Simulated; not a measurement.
```yaml
atoms:
  - { symbol: Ti, position_ang: [0.0008, -0.0040, -0.6705] }
  - { symbol: C, position_ang: [1.8869, 0.0306, -0.0007] }
  - { symbol: H, position_ang: [2.1385, -0.8894, 0.5690] }
  - { symbol: H, position_ang: [2.0947, 0.9377, 0.6060] }
  - { symbol: H, position_ang: [2.4931, 0.0649, -0.9412] }
  - { symbol: C, position_ang: [-0.9702, 1.6187, -0.0137] }
  - { symbol: H, position_ang: [-1.8627, 1.3509, 0.5912] }
  - { symbol: H, position_ang: [-1.2978, 2.1222, -0.9583] }
  - { symbol: H, position_ang: [-0.2995, 2.2979, 0.5547] }
  - { symbol: C, position_ang: [-0.9169, -1.6495, 0.0058] }
  - { symbol: H, position_ang: [-1.8415, -1.4027, 0.5700] }
  - { symbol: H, position_ang: [-0.2383, -2.2794, 0.6197] }
  - { symbol: H, position_ang: [-1.1870, -2.1979, -0.9321] }
```

Geometry: PBE-D4/def2-SVP.

Level of theory: RKS PBE0-D4/def2-TZVP.

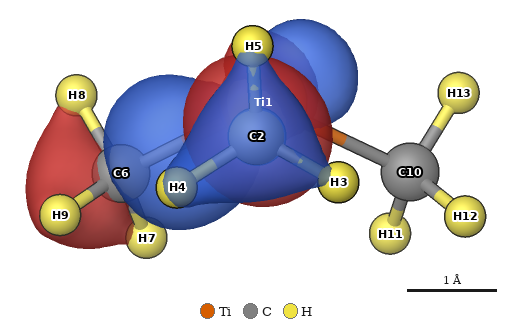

C₃H₉Ti (TiMe3) (charge +1). The HOMO−1 at ±0.15 Å⁻³ᐟ² (red and blue are the two phases), seen from one side.

Question: Describe this orbital and give its energy.

Answer: By Hirshfeld shares it lies mainly on Ti1 (about 40 %), C2 (about 25 %) and C6 (about 25 %). It is one of a degenerate set, so its orientation is arbitrary. Its energy is −13.22 eV.

Cost: the PBE0-D4/def2-TZVP single point behind this (13 atoms in its input) took 2.7 s on 4 threads of Arm Neoverse V1. Command: `dft run in.yaml --threads 4 --pin off --events-out ev --progress --plain --max-ram 4787MiB`. The host was shared, and the program was a development build.
